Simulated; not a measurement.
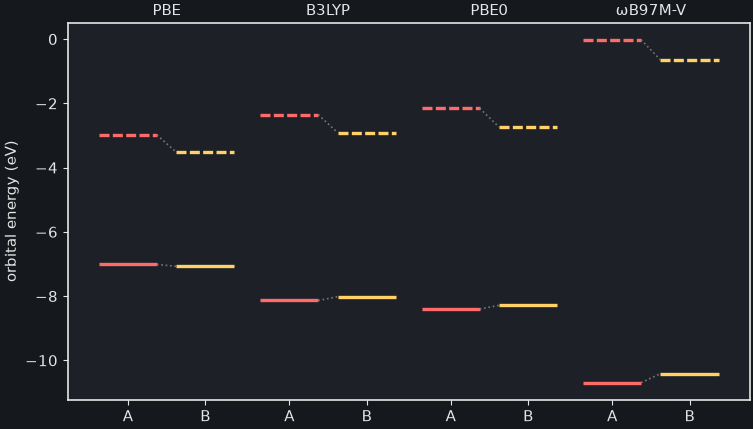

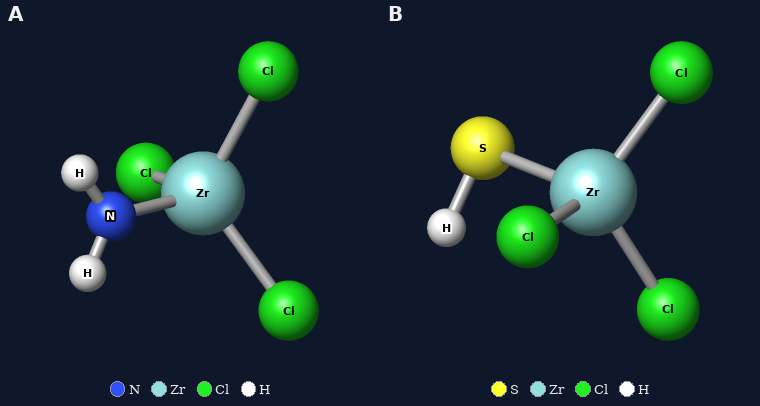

One change: A, ZrNH₂Cl₃ (SMILES [NH2][Zr]([Cl])([Cl])[Cl]), becomes B, ZrHSCl₃ (SMILES [SH][Zr]([Cl])([Cl])[Cl]). NH₂ on Zr is replaced by SH. HOMO (solid) and LUMO (dashed) computed in def2-TZVPP at PBE0-D4/def2-TZVP geometries, both minima by their frequencies, gas phase.

**What does the change do to HOMO and LUMO?**

PBE: the HOMO falls by 0.06 eV, the LUMO falls by 0.53 eV, and the separation goes from 4.03 to 3.56 eV. B3LYP: the HOMO rises by 0.12 eV, the LUMO falls by 0.56 eV, and the separation goes from 5.79 to 5.11 eV. PBE0: the HOMO rises by 0.11 eV, the LUMO falls by 0.59 eV, and the separation goes from 6.25 to 5.55 eV. ωB97M-V: the HOMO rises by 0.28 eV, the LUMO falls by 0.63 eV, and the separation goes from 10.68 to 9.76 eV.

**Do the functionals agree on the effect?**

Not on every direction; the HOMO shift lies between −0.06 and 0.28 eV and the LUMO shift between −0.63 and −0.53 eV, while the separations themselves differ by up to 6.6 eV between functionals.

Known limits of this run: core potentials past krypton.
